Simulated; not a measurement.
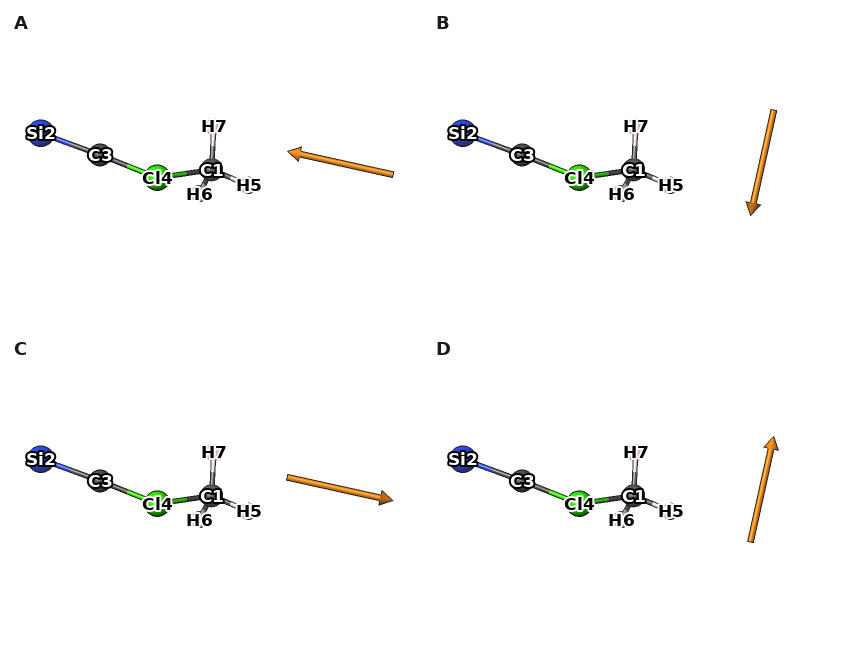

The same molecule four times, each with an arrow. Computed geometry: PBE0-D4/def2-TZVP optimisation. No frequency run is at hand to confirm it as a minimum. Level of theory: RKS PBE0-D4/def2-TZVP.

### Which arrow points along the dipole moment, from the negative to the positive end?

C. The dipole moment is 5.19 D; it points from the side of Si2 to the side of H5 (the outermost atoms at the two ends).

Time and hardware: a run of the PBE0-D4/def2-TZVP calculation behind this (7 atoms in its input) took 40 s of wall time on 2 threads of Intel Xeon Platinum 8259CL. The host was shared, and the program was a development build.
